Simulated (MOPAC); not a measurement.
## Run report: SiHSF2, geometry relaxation (part 1 of 2)

The run: geometry relaxation of SiHSF2, multiplicity 2. Method and program: AM1, unrestricted (MOPAC 23.2.5).

The atoms were displaced at random from an optimised geometry.

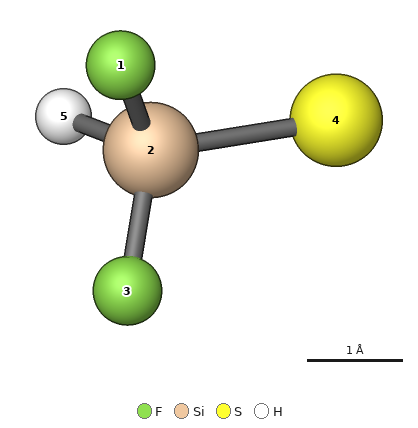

Figure 1. The starting structure (ball-and-stick view, seen at a tilt; atoms are numbered from 1 in the order of the input). Bond lengths as drawn: F–Si 1.57 to 1.58 Å, H–Si 1.49 Å and S–Si 2.10 Å.

## The input (mol.mop)
```
UHF DISP EF GNORM=0.05 GRADIENTS CYCLES=300 MULLIK AM1 AUX(PRECISION=6) THREADS=1
AM1 optimise
F[SiH](F)[S]
F     -0.300965    -0.430844     1.514837
Si     0.078839     0.028507     0.052674
F      0.066035     1.598564     0.087962
S     -1.242021    -0.756051    -1.373121
H      1.437911    -0.469034    -0.299827
```

Run on 1 thread of Intel Xeon (Granite Rapids), 64 GiB of memory available, shared host.

Command:
```bash
mopac mol.mop
```

## What the program printed
```
MOPAC v23.2.5
AM1 CALCULATION RESULTS

 *  AM1        - The AM1 Hamiltonian to be used
 *  UHF        - UNRESTRICTED HARTREE-FOCK CALCULATION
 *  EF         - USE EF ROUTINE FOR MINIMUM SEARCH
 *  THREADS=1  - MULTI-THREADING NOT USED
 *  CYCLES=    - DO A MAXIMUM OF 300 STEPS
 *  GNORM      - EXIT WHEN GRADIENT NORM DROPS BELOW 0.050
 *  AUX        - OUTPUT AUXILIARY INFORMATION
 *  GRADIENTS  - ALL GRADIENTS TO BE PRINTED
 *  DISP       - PRINT DISPERSION AND HYDROGEN BOND ENERGIES
 *  MULLIK     - THE MULLIKEN ANALYSIS TO BE PERFORMED
UHF DISP EF GNORM=0.05 GRADIENTS CYCLES=300 MULLIK AM1 AUX(PRECISION=6) THREADS=1
 AM1 optimise
 F[SiH](F)[S]
   ATOM   CHEMICAL          X               Y               Z
  NUMBER   SYMBOL      (ANGSTROMS)     (ANGSTROMS)     (ANGSTROMS)

     1       F         -0.30096500  *  -0.43084400  *   1.51483700  *
     2      Si          0.07883900  *   0.02850700  *   0.05267400  *
     3       F          0.06603500  *   1.59856400  *   0.08796200  *
     4       S         -1.24202100  *  -0.75605100  *  -1.37312100  *
     5       H          1.43791100  *  -0.46903400  *  -0.29982700  *

          CARTESIAN COORDINATES

    NO.       ATOM           X           Y           Z

     1         F         -0.3010     -0.4308      1.5148
     2        Si          0.0788      0.0285      0.0527
     3         F          0.0660      1.5986      0.0880
     4         S         -1.2420     -0.7561     -1.3731
     5         H          1.4379     -0.4690     -0.2998

           Empirical Formula: H F2 Si S  =     5 atoms

      MOLECULAR POINT GROUP   :   Cs

          UHF CALCULATION, NO. OF ALPHA ELECTRONS =   13
                           NO. OF BETA  ELECTRONS =   12

          Geometry optimization using EF

          DIAGONAL MATRIX USED AS START HESSIAN
```

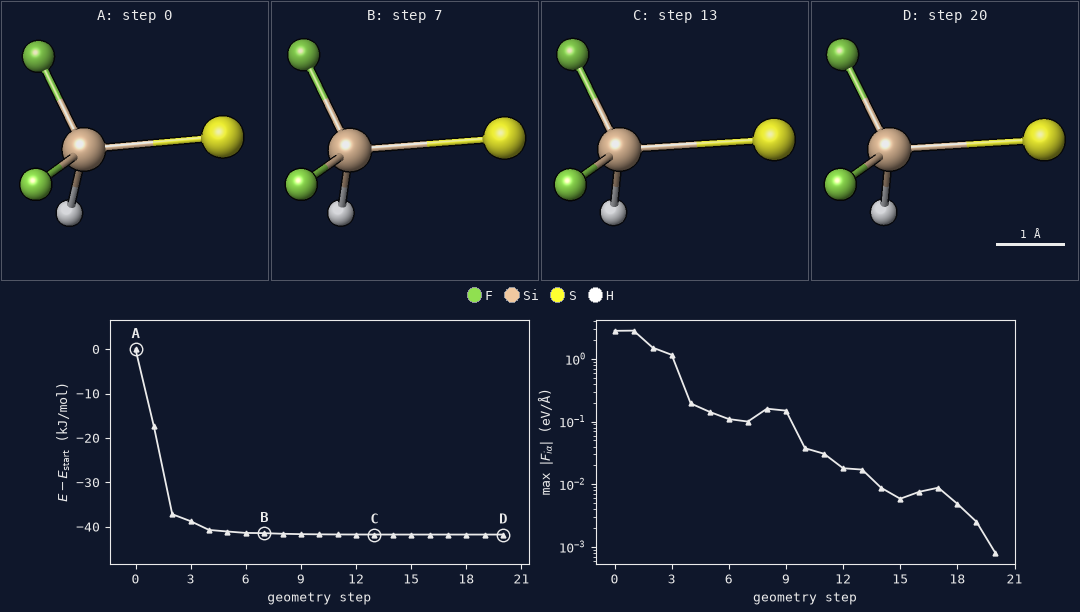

Figure 2. Frames of the relaxation (ball-and-stick view, seen at a tilt) above the curves, on which the letters mark them (steps are counted from 0).

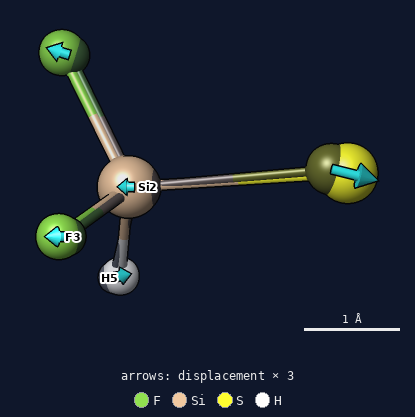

Figure 3. Start (faint) and end (solid) with the displacements as teal arrows, magnified 3 times (ball-and-stick view, seen at a tilt). The two geometries are laid on each other by the best rigid fit. The largest move after the best rigid fit is that of S4, 0.18 Å. Largest moves by element: S 0.18 Å, F 0.09 Å, H 0.07 Å, Si 0.07 Å. Among the contacts that change: Si2–S4 2.096 → 2.323 Å, Si2–H5 1.490 → 1.449 Å, Si2–F3 1.571 → 1.610 Å, F1–Si2 1.579 → 1.610 Å. Among the angles that change: S4–Si2–H5 106.8° → 99.8°, F1–Si2–H5 110.0° → 113.2°. The energy falls by 41.7 kJ/mol in 20 geometry steps. Largest force component: 2.8 eV/Å at the start, 0.0008 eV/Å at the end. (Atoms are counted from 1 in the order of the input.)

```
 CYCLE:     1 TIME:   0.004 TIME LEFT:  2.00D  GRAD.:   122.312 HEAT: -136.2674
 CYCLE:     2 TIME:   0.000 TIME LEFT:  2.00D  GRAD.:   106.896 HEAT: -140.4239
 CYCLE:     3 TIME:   0.004 TIME LEFT:  2.00D  GRAD.:    54.390 HEAT: -145.1504
 CYCLE:     4 TIME:   0.000 TIME LEFT:  2.00D  GRAD.:    43.326 HEAT: -145.5265
 CYCLE:     5 TIME:   0.004 TIME LEFT:  2.00D  GRAD.:     7.246 HEAT: -145.9969
 CYCLE:     6 TIME:   0.000 TIME LEFT:  2.00D  GRAD.:     6.208 HEAT: -146.0808
 CYCLE:     7 TIME:   0.004 TIME LEFT:  2.00D  GRAD.:     4.224 HEAT: -146.1576
 CYCLE:     8 TIME:   0.000 TIME LEFT:  2.00D  GRAD.:     2.959 HEAT: -146.1685
 CYCLE:     9 TIME:   0.008 TIME LEFT:  2.00D  GRAD.:     5.870 HEAT: -146.2030
 CYCLE:    10 TIME:   0.000 TIME LEFT:  2.00D  GRAD.:     5.466 HEAT: -146.2230
 CYCLE:    11 TIME:   0.004 TIME LEFT:  2.00D  GRAD.:     1.564 HEAT: -146.2338
 CYCLE:    12 TIME:   0.000 TIME LEFT:  2.00D  GRAD.:     1.171 HEAT: -146.2398
 CYCLE:    13 TIME:   0.004 TIME LEFT:  2.00D  GRAD.:     0.838 HEAT: -146.2425
 CYCLE:    14 TIME:   0.004 TIME LEFT:  2.00D  GRAD.:     0.651 HEAT: -146.2442
 CYCLE:    15 TIME:   0.000 TIME LEFT:  2.00D  GRAD.:     0.412 HEAT: -146.2447
 CYCLE:    16 TIME:   0.004 TIME LEFT:  2.00D  GRAD.:     0.237 HEAT: -146.2450
 CYCLE:    17 TIME:   0.000 TIME LEFT:  2.00D  GRAD.:     0.245 HEAT: -146.2451
 CYCLE:    18 TIME:   0.004 TIME LEFT:  2.00D  GRAD.:     0.262 HEAT: -146.2452
 CYCLE:    19 TIME:   0.000 TIME LEFT:  2.00D  GRAD.:     0.172 HEAT: -146.2453
 CYCLE:    20 TIME:   0.004 TIME LEFT:  2.00D  GRAD.:     0.092 HEAT: -146.2453
 CYCLE:    21 TIME:   0.000 TIME LEFT:  2.00D  GRAD.:     0.046 HEAT: -146.2453

     GRADIENT =  0.04563 IS LESS THAN CUTOFF =  0.05000

 -------------------------------------------------------------------------------
 UHF DISP EF GNORM=0.05 GRADIENTS CYCLES=300 MULLIK AM1 AUX(PRECISION=6) THREADS=1
 AM1 optimise
 F[SiH](F)[S]

     GEOMETRY OPTIMISED USING EIGENVECTOR FOLLOWING (EF).
     SCF FIELD WAS ACHIEVED

                              AM1 CALCULATION

          FINAL HEAT OF FORMATION =       -146.24533 KCAL/MOL =    -611.89046 KJ/MOL

          TOTAL ENERGY            =     -29160.76815 KCAL/MOL = ELECTRONIC ENERGY + CORE-CORE REPULSION
          ENERGY OF ATOMS         =      29014.52282 KCAL/MOL
                              SUM =       -146.24533 KCAL/MOL
          DISPERSION ENERGY       =          0.00000 KCAL/MOL
                              SUM =       -146.24533 KCAL/MOL = FINAL HEAT OF FORMATION

          TOTAL ENERGY            =      -1264.53059 EV
          ELECTRONIC ENERGY       =      -2558.65370 EV
          CORE-CORE REPULSION     =       1294.12311 EV
          COSMO AREA              =        113.14 SQUARE ANGSTROMS
          COSMO VOLUME            =        101.35 CUBIC ANGSTROMS

          GRADIENT NORM           =          0.04563          =       0.02041 PER ATOM
          IONIZATION POTENTIAL    =          9.303581 EV
          ALPHA SOMO LUMO (EV)    =        -10.656 -1.616
          BETA  SOMO LUMO (EV)    =         -9.304 -2.640
          NO. OF ALPHA ELECTRONS  =         13
          NO. OF BETA  ELECTRONS  =         12
          MOLECULAR WEIGHT        =         99.1502         POINT GROUP:  Cs

          MOLECULAR DIMENSIONS (Angstroms)

            Atom       Atom       Distance
            S     4    F     3     3.30848
            F     1    H     5     2.52994
            H     5    F     3     1.87303

          SCF CALCULATIONS        =         25

          WALL-CLOCK TIME         =      0.055 SECONDS
          COMPUTATION TIME        =      0.029 SECONDS

       FINAL  POINT  AND  DERIVATIVES

   PARAMETER     ATOM    TYPE            VALUE        GRADIENT
      1          1  F    CARTESIAN X    -0.266178     -0.018344  KCAL/ANGSTROM
      2          1  F    CARTESIAN Y    -0.401599     -0.001549  KCAL/ANGSTROM
      3          1  F    CARTESIAN Z     1.597120     -0.009947  KCAL/ANGSTROM
      4          2 Si    CARTESIAN X     0.111020     -0.016247  KCAL/ANGSTROM
      5          2 Si    CARTESIAN Y     0.047112     -0.014467  KCAL/ANGSTROM
      6          2 Si    CARTESIAN Z     0.097567      0.006196  KCAL/ANGSTROM
      7          3  F    CARTESIAN X     0.100586      0.013675  KCAL/ANGSTROM
      8          3  F    CARTESIAN Y     1.656457      0.012389  KCAL/ANGSTROM
      9          3  F    CARTESIAN Z     0.144238      0.014474  KCAL/ANGSTROM
     10          4  S    CARTESIAN X    -1.313637      0.016117  KCAL/ANGSTROM
     11          4  S    CARTESIAN Y    -0.834875     -0.006990  KCAL/ANGSTROM
     12          4  S    CARTESIAN Z    -1.510846      0.000988  KCAL/ANGSTROM
     13          5  H    CARTESIAN X     1.370908      0.004798  KCAL/ANGSTROM
     14          5  H    CARTESIAN Y    -0.501007      0.010617  KCAL/ANGSTROM
     15          5  H    CARTESIAN Z    -0.361617     -0.011710  KCAL/ANGSTROM

   ATOM   CHEMICAL          X               Y               Z
  NUMBER   SYMBOL      (ANGSTROMS)     (ANGSTROMS)     (ANGSTROMS)

     1       F         -0.26617764  *  -0.40159898  *   1.59711996  *
     2      Si          0.11101969  *   0.04711226  *   0.09756731  *
     3       F          0.10058563  *   1.65645721  *   0.14423778  *
     4       S         -1.31363707  *  -0.83487463  *  -1.51084590  *
     5       H          1.37090786  *  -0.50100705  *  -0.36161729  *

                             CARTESIAN COORDINATES

   1    F       -0.266177644    -0.401598984     1.597119962
   2   Si        0.111019692     0.047112258     0.097567306
   3    F        0.100585631     1.656457211     0.144237782
   4    S       -1.313637066    -0.834874628    -1.510845897
   5    H        1.370907856    -0.501007051    -0.361617285

           Empirical Formula: H F2 Si S  =     5 atoms

      MOLECULAR POINT GROUP   :   Cs

          ALPHA EIGENVALUES
 -48.84903 -48.73954 -19.16641 -18.05387 -17.00981 -16.33279 -16.10352 -15.00688
 -14.88961 -13.66915 -12.58524 -11.89475 -10.65611  -1.61628   0.52298   1.24857
   1.75829

           BETA EIGENVALUES
 -48.93145 -48.82363 -18.93068 -17.30674 -16.79256 -16.39876 -15.17424 -14.89914
 -14.78223 -13.15001 -10.77637  -9.30358  -2.64031  -1.25797   0.55005   1.11977
   1.70828

              NET ATOMIC CHARGES AND DIPOLE CONTRIBUTIONS

  ATOM NO.   TYPE          CHARGE      No. of ELECS.   s-Pop       p-Pop
    1          F          -0.443330        7.4433     1.88042     5.56291
    2         Si           1.503657        2.4963     0.76519     1.73116
    3          F          -0.443344        7.4433     1.88042     5.56293
    4          S          -0.355386        6.3554     1.98643     4.36896
    5          H          -0.261598        1.2616     1.26160
 DIPOLE           X         Y         Z       TOTAL
 POINT-CHG.     1.674    -0.277     0.030     1.697
 HYBRID         0.077     0.421     0.616     0.750
 SUM            1.751     0.144     0.646     1.872

          ATOMIC ORBITAL ELECTRON POPULATIONS

     Atom    s        px        py        pz
    1  F   1.88042   1.92130   1.92228   1.71934
    2 Si   0.76519   0.71792   0.47764   0.53559
    3  F   1.88042   1.93445   1.69820   1.93028
    4  S   1.98643   1.14266   1.70263   1.52367
    5  H   1.26160

                    (SZ)    =    0.500000
                    (S**2)  =    0.805335

          ATOMIC ORBITAL SPIN POPULATIONS

    Atom   Total    s     px     py     pz
         Atomic
    1  F -0.0198 -0.001 -0.010 -0.001 -0.009
    2 Si -0.1884 -0.044 -0.079 -0.016 -0.049
    3  F -0.0198 -0.001 -0.010 -0.001 -0.007
    4  S  1.1987 -0.000  0.720  0.215  0.263
    5  H  0.0293  0.029

           MULLIKEN POPULATION ANALYSIS

        MULLIKEN POPULATIONS AND CHARGES

      NO.  ATOM   POPULATION      CHARGE
        1    F     7.491378     -0.491378
        2   Si     2.238527      1.761473
        3    F     7.491387     -0.491387
        4    S     6.442216     -0.442216
        5    H     1.336492     -0.336492

          Chemical-Potential Equalization

          Energy                    =                  NaN   kcal/mol
          Pot(1)                    =                  NaN   eV
          Dipole correction(1)      =                  NaN   au

 *                    *
 * JOB ENDED NORMALLY *
 *                    *

 TOTAL JOB TIME:             0.06 SECONDS

 == MOPAC DONE ==
```
